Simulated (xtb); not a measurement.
# One shape, several levels: C4H6Cl (SMILES [CH2]/C=C/CCl)

Wanted: a comparison of 4 runs (GFN-FF, GFN2-xTB, GFN0-xTB, GFN1-xTB) of C4H6Cl. 

The calculation is run with xtb 6.7.1.

8 further runs of the same task are left out: 5 that didn't finish, 3 set aside as unsound or not needed.

## Step 1: The molecule

C4H6Cl has 11 atoms, charge 0, and is taken as a doublet. SMILES: `[CH2]/C=C/CCl`. Geometry: relaxed at GFN2-xTB. This is one conformer, not always the lowest.

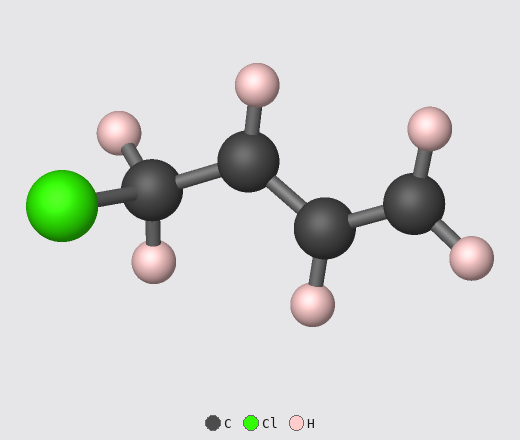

The structure, seen from a chosen angle (carbon dark grey, chlorine green, hydrogen pink).

## Step 2: Energy and forces at GFN-FF (run 1)

File xcontrol:

```
$chrg 0
$spin 1
$end
```

File coord:

```
$coord
     -2.708279892769     -0.907635457658      2.701401289675  c
     -1.345069260986     -0.851132646531      0.512852772962  c
      0.933146760340      0.403872267355      0.230716662556  c
      2.315349139675      0.506389909616     -2.161298665996  c
      1.633214700469      3.519369242719     -3.752863802678  cl
     -4.460868592530     -1.923495530473      2.836025378793  h
     -2.062768345858      0.067255352775      4.364624841003  h
     -2.066869051548     -1.867956479670     -1.110762118794  h
      1.676016997192      1.485683781920      1.793312297747  h
      4.358237566702      0.514005505898     -1.920660941286  h
      1.727908876574     -0.946355945951     -3.493366611244  h
$end
```

Command:

```sh
$ xtb coord --gff --input xcontrol --grad -P 1 > coord.out
```

The log of the run:

```text
* xtb version 6.7.1
[...]
         ::                     SUMMARY                     ::
         :::::::::::::::::::::::::::::::::::::::::::::::::::::
         :: total energy              -1.688905221636 Eh    ::
         :: gradient norm              0.045829562092 Eh/a0 ::
         ::.................................................::
         :: bond energy               -1.767022949403 Eh    ::
         :: angle energy               0.002630123366 Eh    ::
         :: torsion energy             0.000687472210 Eh    ::
         :: repulsion energy           0.089410426628 Eh    ::
         :: electrostat energy        -0.009805500970 Eh    ::
         :: dispersion energy         -0.005047139694 Eh    ::
         :: HB energy                 -0.000004694297 Eh    ::
         :: XB energy                  0.000000000000 Eh    ::
         :: bonded atm energy          0.000247040524 Eh    ::
         :: external energy            0.000000000000 Eh    ::
         :: add. restraining           0.000000000000 Eh    ::
         :: total charge              -0.000000000000 e     ::
[...]
molecular dipole:
                 x           y           z       tot (Debye)
 q only:       -0.143      -0.664       0.591       2.290
           -------------------------------------------------
          | TOTAL ENERGY               -1.688905221636 Eh   |
          | GRADIENT NORM               0.045829562092 Eh/α |
           -------------------------------------------------
########################################################################
[WARNING] Runtime exception occurred
-1- gfnff_setup: Could not read topology file.
########################################################################
[...]
```

Standard error:

```text
normal termination of xtb
```

Run time: 0.014 s. Hardware: 1 thread of Arm Neoverse V2, shared host.

## Step 3: Energy and gradient at GFN2-xTB (run 2)

File detailed.inp:

```
$chrg 0
$spin 1
$end
```

File start.xyz:

```xyz
11
C4H6Cl
C     -1.43316    -0.48030     1.42952
C     -0.71178    -0.45040     0.27139
C      0.49380     0.21372     0.12209
C      1.22523     0.26797    -1.14371
Cl     0.86426     1.86237    -1.98593
H     -2.36059    -1.01787     1.50076
H     -1.09157     0.03559     2.30966
H     -1.09374    -0.98848    -0.58779
H      0.88691     0.78619     0.94898
H      2.30628     0.27200    -1.01637
H      0.91437    -0.50079    -1.84861
```

Command:

```sh
$ xtb start.xyz --grad --input detailed.inp --json > run.log
```

The log of the run:

```text
* xtb version 6.7.1
[...]
          :  # basis functions                  32          :
[...]
          :  # electrons                        29          :
[...]
          :  Hamiltonian                  GFN2-xTB          :
[...]
          :  net charge                          0          :
          :  unpaired electrons                  1          :
[...]
   *** convergence criteria satisfied after 13 iterations ***
[...]
         ::                     SUMMARY                     ::
         :::::::::::::::::::::::::::::::::::::::::::::::::::::
         :: total energy             -16.084842448393 Eh    ::
         :: gradient norm              0.000362525094 Eh/a0 ::
         :: HOMO-LUMO gap              3.761255664043 eV    ::
         ::.................................................::
         :: SCC energy               -16.289815525636 Eh    ::
         :: -> isotropic ES            0.006834323611 Eh    ::
         :: -> anisotropic ES          0.000258585539 Eh    ::
         :: -> anisotropic XC          0.011333755318 Eh    ::
         :: -> dispersion             -0.006092260738 Eh    ::
         :: repulsion energy           0.204973077243 Eh    ::
         :: add. restraining           0.000000000000 Eh    ::
         :: total charge              -0.000000000000 e     ::
         :::::::::::::::::::::::::::::::::::::::::::::::::::::
[...]
        15        1.0000           -0.3392568              -9.2316 (HOMO)
        16                         -0.2010332              -5.4704 (LUMO)
[...]
          | TOTAL ENERGY              -16.084842448393 Eh   |
          | GRADIENT NORM               0.000362525094 Eh/α |
          | HOMO-LUMO GAP               3.761255664043 eV   |
           -------------------------------------------------
[...]
```

Standard error:

```text
normal termination of xtb
```

Wall time 0.026 s (1 thread of Arm Neoverse V2, shared host).

Run 3 isn't shown in full; the table further down has it.

## Step 4: Energy and gradient at GFN1-xTB (run 4)

File struc.tmol:

```
$coord
     -2.708279892769     -0.907635457658      2.701401289675  c
     -1.345069260986     -0.851132646531      0.512852772962  c
      0.933146760340      0.403872267355      0.230716662556  c
      2.315349139675      0.506389909616     -2.161298665996  c
      1.633214700469      3.519369242719     -3.752863802678  cl
     -4.460868592530     -1.923495530473      2.836025378793  h
     -2.062768345858      0.067255352775      4.364624841003  h
     -2.066869051548     -1.867956479670     -1.110762118794  h
      1.676016997192      1.485683781920      1.793312297747  h
      4.358237566702      0.514005505898     -1.920660941286  h
      1.727908876574     -0.946355945951     -3.493366611244  h
$end
```

Command:

```sh
$ xtb struc.tmol --gfn 1 --json --uhf 1 --grad --parallel 1 | tee out.txt
```

The log of the run:

```text
* xtb version 6.7.1
[...]
          :  # basis functions                  38          :
[...]
          :  # electrons                        29          :
[...]
          :  Hamiltonian                  GFN1-xTB          :
[...]
          :  net charge                          0          :
          :  unpaired electrons                  1          :
[...]
   *** convergence criteria satisfied after 9 iterations ***
[...]
         ::                     SUMMARY                     ::
         :::::::::::::::::::::::::::::::::::::::::::::::::::::
         :: total energy             -15.856343533418 Eh    ::
         :: gradient norm              0.014810523894 Eh/a0 ::
         :: HOMO-LUMO gap              3.625623386328 eV    ::
         ::.................................................::
         :: SCC energy               -16.052597047509 Eh    ::
         :: -> electrostatic           0.003842727297 Eh    ::
         :: repulsion energy           0.200017597458 Eh    ::
         :: dispersion energy         -0.003764083366 Eh    ::
         :: halogen bond corr.         0.000000000000 Eh    ::
         :: add. restraining           0.000000000000 Eh    ::
         :: total charge              -0.000000000000 e     ::
         :::::::::::::::::::::::::::::::::::::::::::::::::::::
[...]
        15        1.0000           -0.3692966             -10.0491 (HOMO)
        16                         -0.2360574              -6.4234 (LUMO)
[...]
          | TOTAL ENERGY              -15.856343533418 Eh   |
          | GRADIENT NORM               0.014810523894 Eh/α |
          | HOMO-LUMO GAP               3.625623386328 eV   |
           -------------------------------------------------
[...]
```

Standard error:

```text
normal termination of xtb
```

Wall time 0.026 s (1 thread of Arm Neoverse V2, shared host).

## Step 5: The series

```csv
run,level,energy (Eh),dipole moment (D),dispersion energy (kJ/mol),largest force (eV/Å),wall time
1,GFN-FF,-1.688905,2.29,-13.25,1.925,0.014 s
2,GFN2-xTB,-16.084842,2.15,-16.00,0.010,0.026 s
3,GFN0-xTB,-15.992712,1.83,-7.51,0.302,0.022 s
4,GFN1-xTB,-15.856344,2.04,-9.88,0.553,0.026 s
```

## Step 6: What came out

| quantity | value |
| --- | --- |
| run 4: total energy | -15.85634 Eh |
| run 4: dipole moment | 2.04 D |
| run 4: HOMO energy (partly filled) | -10.05 eV |
| run 4: LUMO energy | -6.42 eV |
| run 4: dispersion energy | -9.88 kJ/mol |
| run 4: largest force on an atom | 0.553 eV/Å |

What this shows: The dipole moment (its size) runs from 1.83 D (GFN0-xTB) to 2.29 D (GFN-FF). Force-field and semi-empirical energies have zeros of their own, so their totals don't compare. All runs together took 0.088 s, the longest 0.026 s.
